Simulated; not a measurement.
## Single-point calculation of BiPb$_{3}$

The run: single-point calculation of BiPb$_{3}$ (defect cell, 4 atoms in the cell). Method and program: DFT, PBE, PAW with the program's default frozen-core files, scalar-relativistic, no spin polarisation.

It belongs to a series of runs on one base structure; here: atom 1 (Pb) replaced by Bi, PAW files.

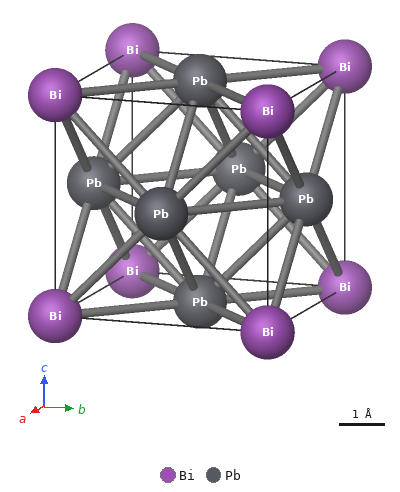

Figure 1. The input geometry (ball-and-stick view of the cell of the calculation, seen slightly off an axis). Near neighbours in the crystal (not all of them lie inside the picture): Bi has 12 Pb at 3.56 Å; Pb has 4 Bi at 3.56 Å and 8 Pb at 3.56 Å.

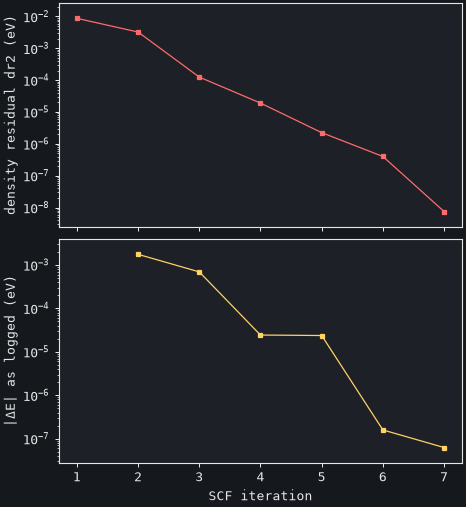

Figure 2. Convergence of the self-consistent field: density residual dr2 and size of the energy change against the SCF iteration. The residual falls at every step.

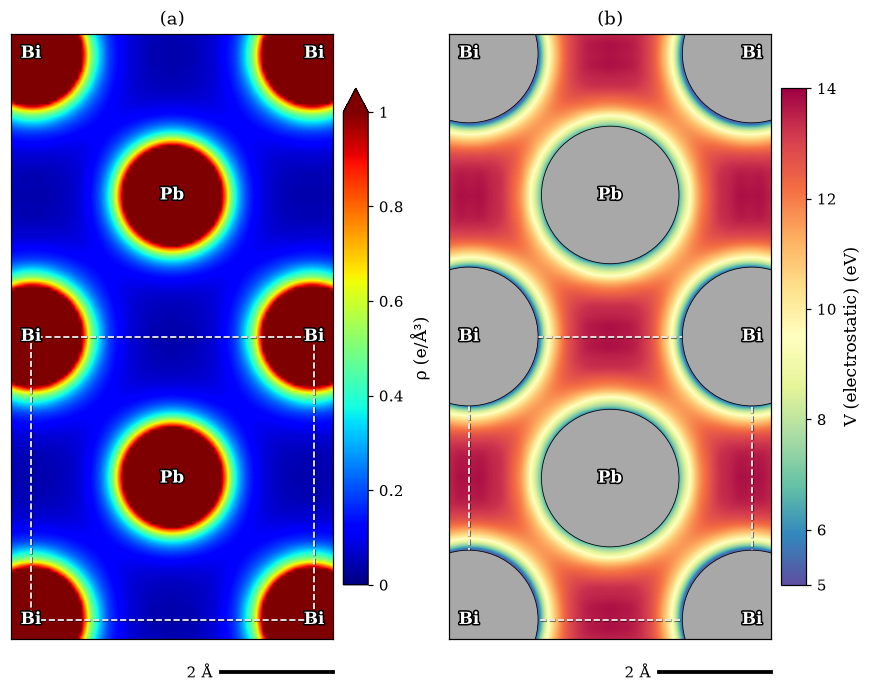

Figure 3. (a) valence electron density; (b) electrostatic potential energy of an electron on the (001) plane of the calculation cell. Grey discs, where drawn, cover atomic cores. The section cuts through Bi and Pb sites. Bi–Pb (3.56 Å): ρ is about 0.12 e/Å³ halfway. Away from the nuclei the density in this plane falls to 0.04 e/Å³ at its lowest. Outside the cores the potential energy rises away from the atoms and is highest about 2.4 Å from the nearest atoms; outside the discs it spans about 8 eV, and its zero is arbitrary. In a PAW calculation such maps are meaningful between the atoms, not at the nuclei.

The input and output of the run follow.

## Input
```yaml
crystal:
  lattice:
    - [5.035165432, 0.0, 0.0]
    - [0.0, 5.035165432, 0.0]
    - [0.0, 0.0, 5.035165432]
  atoms:
    - { symbol: Bi, position: [0.0, 0.0, 0.0] }
    - { symbol: Pb, position: [0.5, 0.5, 0.0] }
    - { symbol: Pb, position: [0.5, 0.0, 0.5] }
    - { symbol: Pb, position: [0.0, 0.5, 0.5] }
kpoints:
  mp_grid: { grid: [5, 5, 5] }
scf:
  occupations: { method: fermi_dirac, width: 0.0816 }
hamiltonian:
  xc: pbe
  pseudopotentials: { kind: paw }
output:
  forces: true
  stress: true
  eigenvalues: true
  write_density: true
  write_potential: true
  elf: true
  volumetric_format: npy
```

Run as:
```bash
dft run input.yaml --threads 1 --pin off --max-ram 2560MiB --backend cpu --events-out ev --progress --plain --runs-dir out
```

## The program's output
```
Engine: dft, x86_64-unknown-linux-gnu
Pseudopotentials: kind: paw
Pseudopotential: Bi, paw, valence charge 15, recommended cutoff 420 eV (normal), Bi.paw
Pseudopotential: Pb, paw, valence charge 14, recommended cutoff 420 eV (normal), Pb.paw
Functional definition: PBE
  parameter kappa = 0.804
  parameter beta = 0.06672455060314922
  exchange = pbe_x(kappa = kappa, mu = beta*pi^2/3)
  correlation = pbe_c(beta = beta)
Crystal: 4 atoms, lattice volume = 127.656 Å³
Basis set: ecut = 420 eV, 2517 PW (Γ), exchange–correlation on 72×72×72 points (8 copies of the dense FFT grid, shifted against one another)
Bands: 35, of which v1, the nominal top of the filled ones, is band 29 counted from 1 (28 counted from 0)
Symmetry: 48 space group operations
Space group: Pm-3m (ITA 221), of the structure as read, at distance tolerance 5.0e-5 Å
k-points: 10 of 125
Non-local potential: Bi, projectors of the file, l = 0: 2, l = 1: 2, l = 2: 2, l = 3: 2
Non-local potential: Pb, projectors of the file, l = 0: 2, l = 1: 2, l = 2: 2, l = 3: 2
PAW form: soft (Blöchl's): semilocal exchange-correlation on the pseudo side does not see the compensation charge
PAW one-centre angular grid: Bi, 590 points (default); XC on 64 Gauss nodes
PAW one-centre angular grid: Pb, 590 points (default); XC on 64 Gauss nodes
Initial density: superposition of atomic densities (neutral atoms: chi_scale 0, normalization atom), corrected by the library's trained network
Initial wavefunctions: pseudopotential atomic-orbital guess
Functional: x = pbe(κ = 0.804, μ = 0.2195149727645171), c = pbe(β = 0.06672455060314922)
SCF iter   1: F=—  HF=-48115.745382 eV  |F-HF|=—  |Δ(HF+E_count)|=         —  Δρ=1.72e-3  dr2=8.75e-3  ethr=1.77e-3  ⟨swp⟩=8.5  Hψ=1771  notcnv=0
preconditioner: auto → Kerker (q_TF=auto, 2.385 Å⁻¹)  [metal: Δε(μ)=0.189 eV  Ē_g=16.940 eV  σ=0.082 eV  W_gap=0.49  n_scr=26 (ndim 8)  ℏωp=24.8 eV  f_vac=0.000  D(μ)=2.20/eV (n_scr^D=18)]
SCF iter   2: F=—  HF=-48115.743635 eV  |F-HF|=—  |Δ(HF+E_count)|=   1.75e-3  Δρ=1.10e-3  dr2=3.25e-3  ethr=1.54e-5  ⟨swp⟩=2.0  Hψ=614  notcnv=0
SCF iter   3: F=—  HF=-48115.742945 eV  |F-HF|=—  |Δ(HF+E_count)|=   6.90e-4  Δρ=2.49e-4  dr2=1.25e-4  ethr=5.70e-6  ⟨swp⟩=2.0  Hψ=395  notcnv=0
SCF iter   4: F=—  HF=-48115.742921 eV  |F-HF|=—  |Δ(HF+E_count)|=   2.43e-5  Δρ=1.11e-4  dr2=1.91e-5  ethr=2.19e-7  ⟨swp⟩=2.0  Hψ=631  notcnv=0
SCF iter   5: F=—  HF=-48115.742897 eV  |F-HF|=—  |Δ(HF+E_count)|=   2.37e-5  Δρ=3.40e-5  dr2=2.25e-6  ethr=3.35e-8  ⟨swp⟩=2.0  Hψ=633  notcnv=0
SCF iter   6: F=—  HF=-48115.742897 eV  |F-HF|=—  |Δ(HF+E_count)|=   1.59e-7  Δρ=9.39e-6  dr2=4.02e-7  ethr=3.95e-9  ⟨swp⟩=2.0  Hψ=418  notcnv=0
SCF iter   7: F=-48115.742897 eV  HF=-48115.742897 eV  |F-HF|=8.73e-10  |Δ(HF+E_count)|=   6.26e-8  Δρ=2.19e-6  dr2=7.49e-9  ethr=1.75e-10  ⟨swp⟩=10.9  Hψ=2531  notcnv=0
SCF 1 converged in 7 iterations: F = -48115.742897 eV  dr2 = 7.49e-9
  greatest PAW one-centre occupation: 0.987 electrons in one spin orbital (limit 2), on the Bi atom at site 0 (counted from 0), in its partial waves of l = 2
SCF converged after 7 iterations
Free energy (F): -48115.742897 eV
Harris-Foulkes:  -48115.742897 eV  (|F-HF|=8.73e-10)
Internal energy: -48115.693255 eV  (E = F + TS)
E sigma→0 (E₀):  -48115.718076 eV
Entropy (-TS):   -0.049642 eV (-12.411 meV/atom)
Fermi energy:    10.613757 eV
--- Per-component energies (eV) ---
  E_band       = -226.676099
  E_kinetic    = 1167.071484
  E_local      = -4570.250687  (includes V_loc(G=0)·N_el)
  E_nonlocal   = 1607.820015
  E_hartree    = 1698.664862
  E_xc         = -813.592750
  E_vxc        = -541.518272  (∫ρ·V_xc dr)
  E_paw        = -41877.933347  (= ΣΔE_a)
  E_vpaw       = -1287.127267  (= ΣTr[D̂ρ^β])
  E_aug_tail   = -0.000259  (compensation charges beyond the density's cutoff)
  E_ewald      = -5327.472574
  E_smearing   = -0.049642  (= −TS)
  E_closure    = 0.000000  (closes the sum)
  Σ components = -48115.742897   (vs F -48115.742897, Δ=0.00e0)
--- Forces (eV/Å), atoms counted from 1 ---
  atom   1  Bi    -0.00000000    -0.00000000    -0.00000000
  atom   2  Pb     0.00000000    -0.00000000     0.00000000
  atom   3  Pb    -0.00000000    -0.00000000    -0.00000000
  atom   4  Pb     0.00000000     0.00000000    -0.00000000
  max |Σ_I F_I| component: 1.44e-28 eV/Å
--- Stress (GPa, compression-positive) ---
        0.811379       0.000000       0.000000
        0.000000       0.811379       0.000000
        0.000000       0.000000       0.811379
  P = ⅓ Tr σ = 0.8114 GPa (8.114 kbar)
--- Band table (eV; the first three rows and the last of 10) ---
  k-point 0: bands = ["-12.1280", "-12.1280", "-12.1280", "-12.1276", "-12.1276", "-6.6845", "-6.6845", "-6.6845", "-6.6561", "-6.5902", "-6.5902", "-6.4969", "-6.4969", "-6.4969", "-6.4255", "-6.4255", "-6.3901", "-6.3378", "-6.3378", "-6.3378", "-1.5803", "2.0325", "3.6504", "3.6504", "7.0944", "7.0944", "7.0944", "11.7848", "11.7848", "11.7848", "12.4332", "12.4332", "12.4332", "15.4488", "15.4530"]
  k-point 1: bands = ["-12.1280", "-12.1278", "-12.1278", "-12.1274", "-12.1264", "-6.6803", "-6.6554", "-6.6554", "-6.6351", "-6.5878", "-6.5726", "-6.5014", "-6.4998", "-6.4998", "-6.4424", "-6.4254", "-6.4056", "-6.3718", "-6.3718", "-6.3377", "-1.3702", "1.6995", "3.1070", "3.6883", "7.3860", "7.3860", "8.3476", "11.1032", "11.1032", "11.1404", "11.5892", "12.4626", "12.4626", "15.5694", "15.8373"]
  k-point 2: bands = ["-12.1279", "-12.1274", "-12.1274", "-12.1269", "-12.1245", "-6.6729", "-6.5944", "-6.5809", "-6.5809", "-6.5769", "-6.5327", "-6.5090", "-6.5059", "-6.5059", "-6.4837", "-6.4528", "-6.4528", "-6.4426", "-6.4245", "-6.3377", "-0.8295", "0.7563", "2.8287", "3.7529", "8.2096", "8.2096", "9.6204", "9.6204", "10.1885", "10.7503", "10.9473", "13.2342", "13.2342", "13.2930", "14.6765"]
  k-point 9: bands = ["-12.1290", "-12.1290", "-12.1290", "-12.1232", "-12.1232", "-6.6259", "-6.6082", "-6.6028", "-6.6028", "-6.5836", "-6.5836", "-6.5788", "-6.4760", "-6.4760", "-6.4715", "-6.4495", "-6.4495", "-6.3934", "-6.3934", "-6.3714", "0.0950", "1.8975", "2.3842", "2.3842", "6.4814", "6.4814", "6.6653", "7.3038", "13.4147", "14.1122", "14.1122", "14.6128", "14.6128", "15.2169", "15.6828"]
```

## File v_z.tsv
```
# z_ang	v_es[eV]	v_tot[eV]
# format = dft-planar-average/11
# xc	pbe
# density_cutoff_ev	1680
# datasets	Bi=:simpson_from_first_knot:soft	Pb=:simpson_from_first_knot:soft
# lattice	5.035165432	0.000000000	0.000000000
# lattice	0.000000000	5.035165432	0.000000000
# lattice	0.000000000	0.000000000	5.035165432
# sites	4
# site	83	0.000000000	0.000000000	0.000000000
# site	82	2.517582716	2.517582716	0.000000000
# site	82	2.517582716	0.000000000	2.517582716
# site	82	0.000000000	2.517582716	2.517582716
0.000000	-1.648935e0	-1.325527e1
0.139866	-1.335280e0	-1.284439e1
0.279731	-3.719512e-1	-1.160143e1
0.419597	1.247724e0	-9.541473e0
0.559463	3.410169e0	-6.815994e0
0.699329	5.814587e0	-3.790647e0
0.839194	8.019061e0	-1.005093e0
0.979060	9.630272e0	1.060206e0
1.118926	1.049042e1	2.209211e0
1.258791	1.073705e1	2.561995e0
1.398657	1.054019e1	2.283149e0
1.538523	9.632370e0	1.107315e0
1.678388	7.860351e0	-1.092487e0
1.818254	5.699503e0	-3.815334e0
1.958120	3.775161e0	-6.394423e0
2.097986	2.405377e0	-8.403376e0
2.237851	1.591209e0	-9.729737e0
2.377717	1.198192e0	-1.044342e1
2.517583	1.085998e0	-1.066268e1
2.657448	1.198192e0	-1.044342e1
2.797314	1.591209e0	-9.729737e0
2.937180	2.405377e0	-8.403376e0
3.077046	3.775161e0	-6.394423e0
3.216911	5.699503e0	-3.815334e0
3.356777	7.860351e0	-1.092487e0
3.496643	9.632370e0	1.107315e0
3.636508	1.054019e1	2.283149e0
3.776374	1.073705e1	2.561995e0
3.916240	1.049042e1	2.209211e0
4.056105	9.630272e0	1.060206e0
4.195971	8.019061e0	-1.005093e0
4.335837	5.814587e0	-3.790647e0
4.475703	3.410169e0	-6.815994e0
4.615568	1.247724e0	-9.541473e0
4.755434	-3.719512e-1	-1.160143e1
4.895300	-1.335280e0	-1.284439e1
```

## Key numbers

| quantity | value |
| --- | --- |
| outcome | converged |
| electrons treated | 57 |
| free energy | −48115.7429 eV |
| Fermi energy | 10.614 eV |
| pressure | 0.81 GPa |
| largest force (length of the vector) | under 0.001 eV/Å |
| hardware | 1 thread of Intel Xeon @ 2.90GHz (Ice Lake), 16 GiB of memory available, shared host |
| wall time | 2.7 s |
| peak memory | 0.45 GiB |

Spin–orbit coupling is left out, which matters for Bi and Pb.
